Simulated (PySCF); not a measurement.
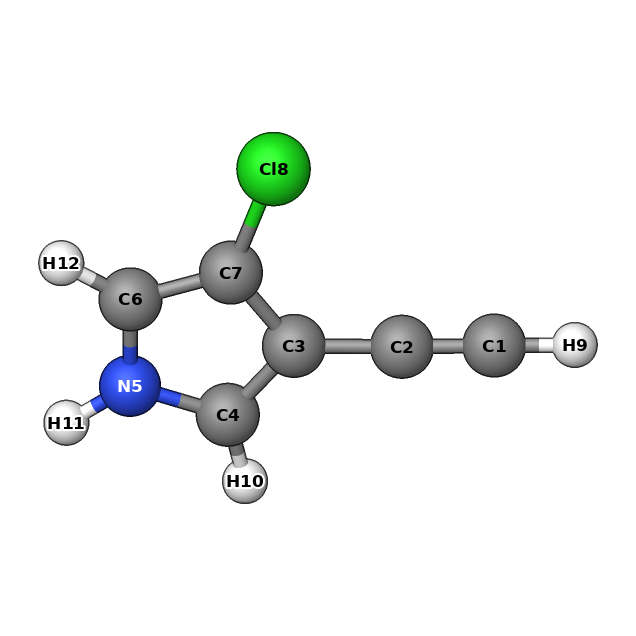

The computed structure is the end point of a GFN2-xTB optimisation. No frequency run is at hand to confirm it as a minimum. Electric field gradients from the ground-state density, PBE0/pcSseg-1 (PySCF 2.14.0), non-relativistic apart from any core potentials.

Give the largest field-gradient component, the quadrupole coupling constant and the asymmetry for 14N at N5 (Q = 20.44 mb), 35Cl at Cl8 (Q = −81.7 mb).

```csv
atom,V_zz (a.u.),e²qQ/h (MHz),η
N5,−0.618,−2.97,0.10
Cl8,4.094,−78.6,0.04
```

Cost: the PBE0/pcSseg-1 NMR shielding run behind this (12 atoms in its input) took 16 s of wall time on one thread (processor not recorded).
